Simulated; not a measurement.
# Electron bands of 1T-SnI₂ monolayer

1T-SnI₂ monolayer, a = 4.466 Å in the plane. The plot shows bands taken from a PBE calculation by the program (a plane-wave cutoff of 420 eV and 12 × 12 × 1 k-points). Zero is the top of the valence band.

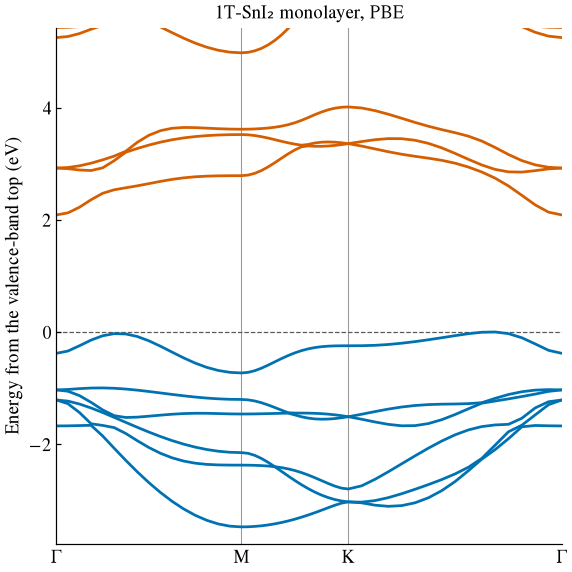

**Where on the path is the highest filled state?** Between Γ and K (about 31 % of the way from Γ).

**Where does the lowest empty state lie?** At Γ.

**Is the gap on this path direct, and how large is it?** Indirect, 2.09 eV; the smallest vertical gap is 2.46 eV.

PBE as a rule gives too small a gap, so the measured one is probably larger. Spin–orbit coupling is left out.

The run (SCF, bands and DOS, PBE-D3(BJ), SnI2, 3 atoms, k-mesh 12×12×1, cutoff 420 eV) took 24 s on 2 threads of Arm Neoverse V1, shared host.
